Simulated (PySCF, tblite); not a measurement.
# CHBrF radical: EPR parameters

What do calculations give for the EPR parameters of CHBrF radical (`F[CH]Br`)?

Programs: tblite 0.8.0 and PySCF 2.14.0, with routines of our own; each step states its level. All values are computed. Atoms count from 0.

### 1 The starting structure

4 atoms, charge 0, multiplicity 2; geometry from: force field or distance geometry start.

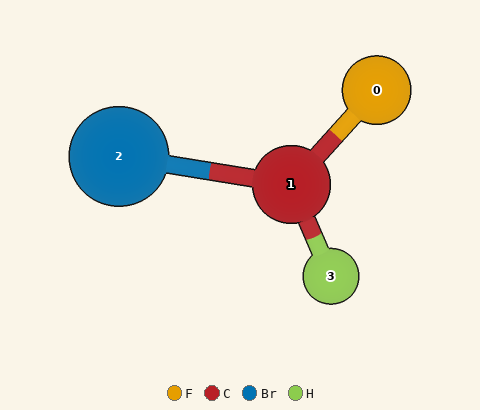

The starting geometry (fluorine amber, carbon red, bromine blue, hydrogen green).

### 2 Optimising the geometry with GFN2-xTB

Job settings and geometry (Å):

```
{"job": {"kind": "relax", "xc": "GFN2-xTB", "basis": "xTB"}, "charge": 0, "multiplicity": 2}
F     -1.014800    -0.917300    -0.053000
C     -0.129100     0.072300     0.118800
Br     1.695200    -0.201900    -0.005400
H     -0.541100     1.051600    -0.083400
```

Launch:

```sh
> OMP_NUM_THREADS=1 python heavy_run.py task.json out
```

One launch serves the whole session: the jobs run in the order shown.

The program printed:

```text
step      E/eV     max force
  0    -309.54795    0.560
  1    -309.55706    0.406
  2    -309.57288    0.429
  3    -309.58194    0.393
  4    -309.58754    0.219
  5    -309.58943    0.138
  6    -309.59087    0.162
  7    -309.59172    0.158
  8    -309.59253    0.094
  9    -309.59285    0.063
 10    -309.59296    0.026
 11    -309.59299    0.022
 12    -309.59302    0.021
 13    -309.59305    0.021
 14    -309.59306    0.011
 15    -309.59306    0.002
```

Relaxation path:

| step | energy from step 0 (eV) | largest force (eV/Å) |
| --- | --- | --- |
| 0 | 0.0000 | 0.5595 |
| 1 | -0.0091 | 0.4065 |
| 2 | -0.0249 | 0.4288 |
| 3 | -0.0340 | 0.3926 |
| 4 | -0.0396 | 0.2189 |
| 5 | -0.0415 | 0.1377 |
| 6 | -0.0429 | 0.1620 |
| 7 | -0.0438 | 0.1577 |
| 8 | -0.0446 | 0.0937 |
| 9 | -0.0449 | 0.0626 |
| 10 | -0.0450 | 0.0262 |
| 11 | -0.0450 | 0.0220 |
| 12 | -0.0451 | 0.0210 |
| 13 | -0.0451 | 0.0211 |
| 14 | -0.0451 | 0.0114 |
| 15 | -0.0451 | 0.0024 |

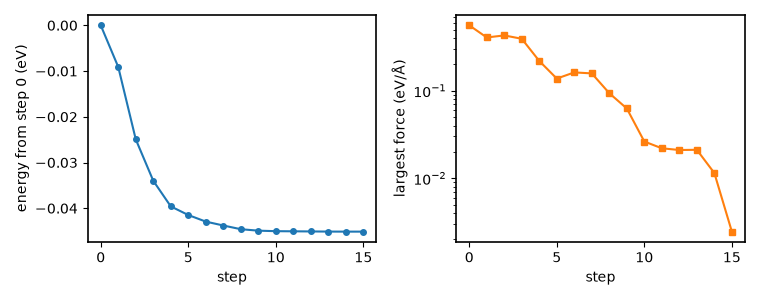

Energy and force, step by step.

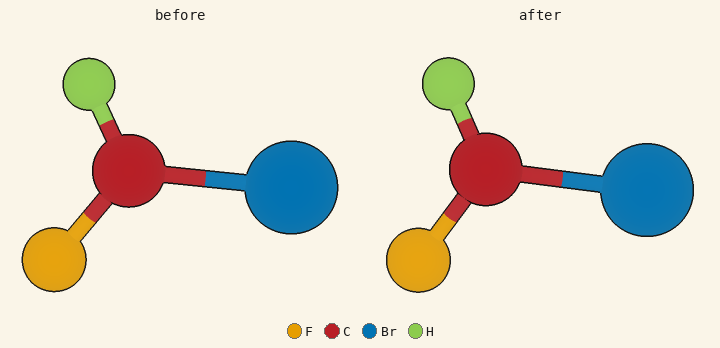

The geometry before (left) and after (right).

Distances of close pairs at the start and the end, largest changes first:

| bond | before (Å) | after (Å) | change (Å) |
| --- | --- | --- | --- |
| F0–C1 | 1.339 | 1.332 | -0.007 |
| C1–H3 | 1.082 | 1.079 | -0.002 |
| C1–Br2 | 1.849 | 1.850 | +0.001 |

The next job starts from the end point, and lists it.

### 3 Vibrational analysis with GFN2-xTB

Job settings and geometry (Å):

```
{"job": {"kind": "ir", "xc": "GFN2-xTB", "basis": "xTB"}, "charge": 0, "multiplicity": 2}
F     -0.957017    -0.924761    -0.078633
C     -0.151100     0.099454     0.196361
Br     1.656408    -0.228132    -0.026845
H     -0.538057     1.058211    -0.113737
```

The program printed:

```text
mode    cm-1     km/mol
  1     309.2     10.87
  2     568.7     17.00
  3     713.3      3.30
  4    1142.4    108.43
  5    1190.6    161.98
  6    3055.4      7.13
```

The strongest bands and the atoms that carry them (share of the mass-weighted mode):

| cm⁻¹ | km/mol | atoms |
| --- | --- | --- |
| 309 | 10.9 | F0 64 %, Br2 20 %, C1 16 % |
| 569 | 17.0 | H3 49 %, C1 45 % |
| 713 | 3.3 | C1 58 %, H3 31 % |
| 1142 | 108.4 | C1 35 %, F0 35 %, H3 30 % |
| 1191 | 162.0 | H3 62 %, C1 32 % |
| 3055 | 7.1 | H3 93 % |

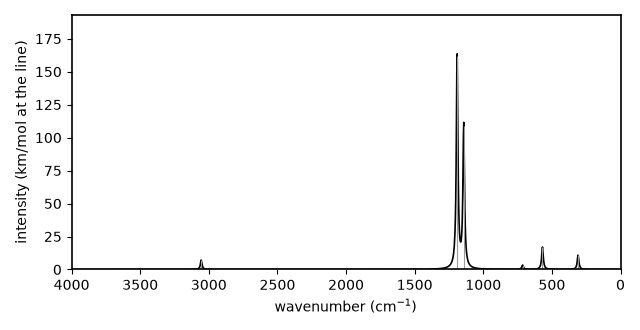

The infrared spectrum from these modes, unscaled. Lines are broadened to a width of 14 cm⁻¹ (Lorentzian).

### 4 EPR parameters: PBE0/pcH-1 Br:dyall-v2z, spin–orbit

Job settings and geometry (Å):

```
{"job": {"kind": "hepr", "xc": "PBE0", "basis": {"default": "pcH-1", "Br": "dyall-v2z"}, "rel": "so"}, "charge": 0, "multiplicity": 2}
F     -0.957017    -0.924761    -0.078633
C     -0.151100     0.099454     0.196361
Br     1.656408    -0.228132    -0.026845
H     -0.538057     1.058211    -0.113737
```

Level: PBE0/pcH-1 Br:dyall-v2z EPR parameters from three collinear SCF solutions, X2C with spin-orbit coupling, screened-nuclear two-electron part, Gaussian nuclei, gas phase.

The program printed:

```text
spin-free SCF
coarse grid: 20288 points
cycle   1  E = -2744.4178867949  dE =  2.277e-01  |g| = 3.457e-01  |ddm| = 1.305e+00
cycle   2  E = -2744.3708969220  dE =  4.699e-02  |g| = 5.053e-01  |ddm| = 4.255e-01
cycle   3  E = -2744.4549793702  dE = -8.408e-02  |g| = 4.812e-02  |ddm| = 2.659e-01
cycle   4  E = -2744.4556988532  dE = -7.195e-04  |g| = 1.554e-02  |ddm| = 3.006e-02
cycle   5  E = -2744.4557776718  dE = -7.882e-05  |g| = 5.550e-03  |ddm| = 1.683e-02
cycle   6  E = -2744.4557968725  dE = -1.920e-05  |g| = 3.394e-03  |ddm| = 7.575e-03
cycle   7  E = -2744.4558032664  dE = -6.394e-06  |g| = 8.878e-04  |ddm| = 4.128e-03
final grid: 41264 points
cycle   8  E = -2744.4559782661  dE = -5.117e-07  |g| = 9.145e-04  |ddm| = 1.214e-03
cycle   9  E = -2744.4559782930  dE = -2.687e-08  |g| = 9.893e-04  |ddm| = 9.478e-04
cycle  10  E = -2744.4559784482  dE = -1.553e-07  |g| = 1.472e-04  |ddm| = 4.677e-04
cycle  11  E = -2744.4559784599  dE = -1.162e-08  |g| = 1.011e-04  |ddm| = 1.862e-04
cycle  12  E = -2744.4559784644  dE = -4.508e-09  |g| = 2.294e-05  |ddm| = 9.263e-05
converged SCF energy = -2744.4559784644
two-component SCF, magnetisation along principal axis 1
cycle   1  E = -2744.3891651856  dE = -2.744e+03  |FDS-SDF| = 2.194e+01
cycle   2  E = -2744.5338639161  dE = -1.447e-01  |FDS-SDF| = 9.656e-02
cycle   3  E = -2744.5339926132  dE = -1.287e-04  |FDS-SDF| = 4.003e-03
cycle   4  E = -2744.5340015214  dE = -8.908e-06  |FDS-SDF| = 1.884e-03
cycle   5  E = -2744.5340026765  dE = -1.155e-06  |FDS-SDF| = 9.475e-04
cycle   6  E = -2744.5340031744  dE = -4.979e-07  |FDS-SDF| = 1.732e-04
cycle   7  E = -2744.5340031989  dE = -2.452e-08  |FDS-SDF| = 1.046e-04
cycle   8  E = -2744.5340032033  dE = -4.351e-09  |FDS-SDF| = 2.121e-05
converged, E = -2744.5340032033
two-component SCF, magnetisation along principal axis 2
cycle   1  E = -2744.3891651856  dE = -2.744e+03  |FDS-SDF| = 2.194e+01
cycle   2  E = -2744.5338650349  dE = -1.447e-01  |FDS-SDF| = 9.656e-02
cycle   3  E = -2744.5339940091  dE = -1.290e-04  |FDS-SDF| = 4.004e-03
cycle   4  E = -2744.5340029832  dE = -8.974e-06  |FDS-SDF| = 1.884e-03
cycle   5  E = -2744.5340041556  dE = -1.172e-06  |FDS-SDF| = 9.486e-04
cycle   6  E = -2744.5340046662  dE = -5.106e-07  |FDS-SDF| = 1.757e-04
cycle   7  E = -2744.5340046933  dE = -2.716e-08  |FDS-SDF| = 1.063e-04
cycle   8  E = -2744.5340046981  dE = -4.774e-09  |FDS-SDF| = 2.259e-05
converged, E = -2744.5340046981
two-component SCF, magnetisation along principal axis 3
cycle   1  E = -2744.3891651856  dE = -2.744e+03  |FDS-SDF| = 2.194e+01
cycle   2  E = -2744.5338637023  dE = -1.447e-01  |FDS-SDF| = 9.656e-02
cycle   3  E = -2744.5339923588  dE = -1.287e-04  |FDS-SDF| = 4.003e-03
cycle   4  E = -2744.5340012651  dE = -8.906e-06  |FDS-SDF| = 1.885e-03
cycle   5  E = -2744.5340024204  dE = -1.155e-06  |FDS-SDF| = 9.482e-04
cycle   6  E = -2744.5340029184  dE = -4.981e-07  |FDS-SDF| = 1.733e-04
cycle   7  E = -2744.5340029430  dE = -2.458e-08  |FDS-SDF| = 1.048e-04
cycle   8  E = -2744.5340029475  dE = -4.445e-09  |FDS-SDF| = 2.189e-05
converged, E = -2744.5340029475

g tensor 1.99761 2.01166 2.03030   isotropic 2.01319

Hyperfine (MHz)
atom isotope      a_iso        A1        A2        A3
  0    19F      200.88     -47.87      -7.08     657.57
  1    13C      314.70     238.72     241.64     463.74
  2   79Br       52.71     -90.57     -50.96     299.66
  3     1H       -8.56     -41.97     -13.68      29.98

Field gradients (au) and densities at the nuclei (bohr^-3)
atom        Vxx        Vyy        Vzz        centre      nuclear mean
  0 F     -1.1965    -1.5998     2.7963        451.708        451.688
  1 C     -0.0200    -0.3928     0.4127        126.218        126.215
  2 Br    -3.3102    -4.2322     7.5424      40817.562      40757.809
  3 H     -0.1353    -0.1771     0.3124          0.476          0.476
without picture change
  2 Br                           7.7969                     66240.983
```

It took 17 s on 1 thread of Intel Xeon 6975P-C, shared host; peak memory 0.63 GiB.

In short:

| quantity | value |
| --- | --- |
| g(iso) | 2.0132 |

Mulliken spin populations:

| atom | value (e) |
| --- | --- |
| F0 | 0.06 |
| C1 | 0.88 |
| Br2 | 0.08 |
| H3 | -0.02 |

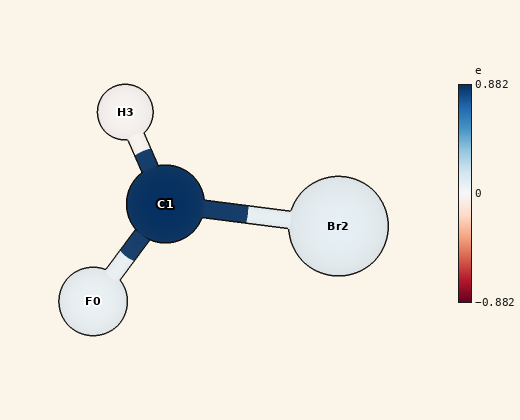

Mulliken spin populations, as colours on the atoms.

### 5 EPR parameters: PBE0/pcH-1 Br:dyall-v2z, spin-free

Job settings and geometry (Å):

```
{"job": {"kind": "hepr", "xc": "PBE0", "basis": {"default": "pcH-1", "Br": "dyall-v2z"}, "rel": "sf"}, "charge": 0, "multiplicity": 2}
F     -0.957017    -0.924761    -0.078633
C     -0.151100     0.099454     0.196361
Br     1.656408    -0.228132    -0.026845
H     -0.538057     1.058211    -0.113737
```

With the program's defaults for keys left out, this is: PBE0/pcH-1 Br:dyall-v2z EPR parameters from three collinear SCF solutions, X2C without spin-orbit coupling, Gaussian nuclei, gas phase.

The program printed:

```text
spin-free SCF
coarse grid: 20288 points
cycle   1  E = -2744.4178867949  dE =  2.277e-01  |g| = 3.457e-01  |ddm| = 1.305e+00
cycle   2  E = -2744.3708969220  dE =  4.699e-02  |g| = 5.053e-01  |ddm| = 4.255e-01
cycle   3  E = -2744.4549793702  dE = -8.408e-02  |g| = 4.812e-02  |ddm| = 2.659e-01
cycle   4  E = -2744.4556988532  dE = -7.195e-04  |g| = 1.554e-02  |ddm| = 3.006e-02
cycle   5  E = -2744.4557776718  dE = -7.882e-05  |g| = 5.550e-03  |ddm| = 1.683e-02
cycle   6  E = -2744.4557968725  dE = -1.920e-05  |g| = 3.394e-03  |ddm| = 7.575e-03
cycle   7  E = -2744.4558032664  dE = -6.394e-06  |g| = 8.878e-04  |ddm| = 4.128e-03
final grid: 41264 points
cycle   8  E = -2744.4559782661  dE = -5.117e-07  |g| = 9.145e-04  |ddm| = 1.214e-03
cycle   9  E = -2744.4559782930  dE = -2.687e-08  |g| = 9.893e-04  |ddm| = 9.478e-04
cycle  10  E = -2744.4559784482  dE = -1.553e-07  |g| = 1.472e-04  |ddm| = 4.677e-04
cycle  11  E = -2744.4559784599  dE = -1.162e-08  |g| = 1.011e-04  |ddm| = 1.862e-04
cycle  12  E = -2744.4559784644  dE = -4.508e-09  |g| = 2.294e-05  |ddm| = 9.263e-05
converged SCF energy = -2744.4559784644
two-component SCF, magnetisation along principal axis 1
cycle   1  E = -2744.4559784646  dE = -2.744e+03  |FDS-SDF| = 3.244e-05
cycle   2  E = -2744.4559784652  dE = -5.884e-10  |FDS-SDF| = 2.871e-05
converged, E = -2744.4559784652
two-component SCF, magnetisation along principal axis 2
cycle   1  E = -2744.4559784646  dE = -2.744e+03  |FDS-SDF| = 3.244e-05
cycle   2  E = -2744.4559784652  dE = -5.875e-10  |FDS-SDF| = 2.871e-05
converged, E = -2744.4559784652
two-component SCF, magnetisation along principal axis 3
cycle   1  E = -2744.4559784646  dE = -2.744e+03  |FDS-SDF| = 3.244e-05
cycle   2  E = -2744.4559784652  dE = -5.848e-10  |FDS-SDF| = 2.871e-05
converged, E = -2744.4559784652

g tensor 2.00226 2.00232 2.00236   isotropic 2.00231

Hyperfine (MHz)
atom isotope      a_iso        A1        A2        A3
  0    19F      188.49     -71.66     -31.73     668.87
  1    13C      312.61     234.33     237.45     466.04
  2   79Br       53.34    -101.73     -36.00     297.75
  3     1H       -9.04     -42.24     -13.97      29.10

Field gradients (au) and densities at the nuclei (bohr^-3)
atom        Vxx        Vyy        Vzz        centre      nuclear mean
  0 F     -1.1966    -1.6000     2.7966        451.708        451.688
  1 C     -0.0199    -0.3930     0.4129        126.217        126.215
  2 Br    -3.3132    -4.2363     7.5496      40814.037      40754.284
  3 H     -0.1353    -0.1771     0.3124          0.476          0.476
without picture change
  2 Br                           7.8071                     66241.533
```

Wall time 7.5 s (1 thread of Intel Xeon 6975P-C, shared host); peak memory 0.63 GiB.

From this job:

| quantity | value |
| --- | --- |
| g(iso) | 2.0023 |

### 6 EPR parameters: PBE0/pcH-1 Br:dyall-v2z, non-relativistic

Job settings and geometry (Å):

```
{"job": {"kind": "hepr", "xc": "PBE0", "basis": {"default": "pcH-1", "Br": "dyall-v2z"}, "rel": "nr"}, "charge": 0, "multiplicity": 2}
F     -0.957017    -0.924761    -0.078633
C     -0.151100     0.099454     0.196361
Br     1.656408    -0.228132    -0.026845
H     -0.538057     1.058211    -0.113737
```

With the program's defaults for keys left out, this is: PBE0/pcH-1 Br:dyall-v2z EPR parameters from three collinear SCF solutions, non-relativistic, Gaussian nuclei, gas phase.

The program printed:

```text
non-relativistic SCF
coarse grid: 20288 points
cycle   1  E = -2712.1441168968  dE = -2.109e+01  |g| = 1.591e+00  |ddm| = 1.370e+00
cycle   2  E = -2712.1105447406  dE =  3.357e-02  |g| = 7.820e-01  |ddm| = 4.328e-01
cycle   3  E = -2712.1547344685  dE = -4.419e-02  |g| = 4.541e-01  |ddm| = 4.392e-01
cycle   4  E = -2712.2041365889  dE = -4.940e-02  |g| = 1.014e-01  |ddm| = 2.190e-01
cycle   5  E = -2712.2062678081  dE = -2.131e-03  |g| = 1.353e-02  |ddm| = 4.225e-02
cycle   6  E = -2712.2063180552  dE = -5.025e-05  |g| = 2.624e-03  |ddm| = 1.008e-02
cycle   7  E = -2712.2063224968  dE = -4.442e-06  |g| = 1.656e-03  |ddm| = 3.812e-03
final grid: 41264 points
cycle   8  E = -2712.2063452190  dE =  3.291e-07  |g| = 2.228e-03  |ddm| = 3.763e-03
cycle   9  E = -2712.2063430867  dE =  2.132e-06  |g| = 3.250e-03  |ddm| = 4.541e-03
cycle  10  E = -2712.2063476479  dE = -4.561e-06  |g| = 1.626e-04  |ddm| = 2.640e-03
cycle  11  E = -2712.2063476639  dE = -1.601e-08  |g| = 9.059e-05  |ddm| = 1.975e-04
cycle  12  E = -2712.2063476713  dE = -7.372e-09  |g| = 5.645e-05  |ddm| = 1.978e-04
converged SCF energy = -2712.2063476713
two-component SCF, magnetisation along principal axis 1
cycle   1  E = -2712.2063476713  dE = -2.712e+03  |FDS-SDF| = 7.983e-05
cycle   2  E = -2712.2063476708  dE =  5.143e-10  |FDS-SDF| = 1.043e-04
cycle   3  E = -2712.2063476724  dE = -1.653e-09  |FDS-SDF| = 7.822e-06
converged, E = -2712.2063476724
two-component SCF, magnetisation along principal axis 2
cycle   1  E = -2712.2063476713  dE = -2.712e+03  |FDS-SDF| = 7.983e-05
cycle   2  E = -2712.2063476708  dE =  5.193e-10  |FDS-SDF| = 1.043e-04
cycle   3  E = -2712.2063476724  dE = -1.655e-09  |FDS-SDF| = 7.822e-06
converged, E = -2712.2063476724
two-component SCF, magnetisation along principal axis 3
cycle   1  E = -2712.2063476713  dE = -2.712e+03  |FDS-SDF| = 7.983e-05
cycle   2  E = -2712.2063476708  dE =  5.220e-10  |FDS-SDF| = 1.043e-04
cycle   3  E = -2712.2063476724  dE = -1.657e-09  |FDS-SDF| = 7.821e-06
converged, E = -2712.2063476724

Hyperfine (MHz)
atom isotope      a_iso        A1        A2        A3
  0    19F      186.84     -73.43     -33.33     667.29
  1    13C      309.96     231.68     234.77     463.42
  2   79Br       51.51     -94.97     -33.27     282.78
  3     1H      -10.07     -43.31     -15.01      28.10

Field gradients (au) and densities at the nuclei (bohr^-3)
atom        Vxx        Vyy        Vzz        centre      nuclear mean
  0 F     -1.1946    -1.6019     2.7965        445.185        445.159
  1 C     -0.0223    -0.3916     0.4139        125.410        125.408
  2 Br    -3.0986    -3.9723     7.0709      29275.662      29251.835
  3 H     -0.1352    -0.1772     0.3123          0.476          0.476
```

It took 7.3 s on 1 thread of Intel Xeon 6975P-C, shared host; peak memory 0.58 GiB.

### 7 Results

```
                                                  quantity                                          value
                 strongest single infrared mode (GFN2-xTB)                          1191 cm⁻¹, 162 km/mol
                              zero-point energy (GFN2-xTB)                                  10.0 kcal/mol
      g(iso) (step 4, PBE0/pcH-1 Br:dyall-v2z, spin–orbit)                                         2.0132
      a(iso) (step 4, PBE0/pcH-1 Br:dyall-v2z, spin–orbit)  13C C1 314.7, 19F F0 200.9, 79Br Br2 52.7 MHz
       g(iso) (step 5, PBE0/pcH-1 Br:dyall-v2z, spin-free)                                         2.0023
       a(iso) (step 5, PBE0/pcH-1 Br:dyall-v2z, spin-free)  13C C1 312.6, 19F F0 188.5, 79Br Br2 53.3 MHz
a(iso) (step 6, PBE0/pcH-1 Br:dyall-v2z, non-relativistic)  13C C1 310.0, 19F F0 186.8, 79Br Br2 51.5 MHz
```

All 6 modes are real, so the xTB geometry is a minimum. The strongest single mode, at 1191 cm⁻¹, moves mainly H3 and C1. GFN2-xTB is a fitted tight-binding method: band positions and strengths are rough. Its intensities can rank the bands wrongly. Without spin-orbit coupling g stays near the free electron's, so those rows hold no g shift.
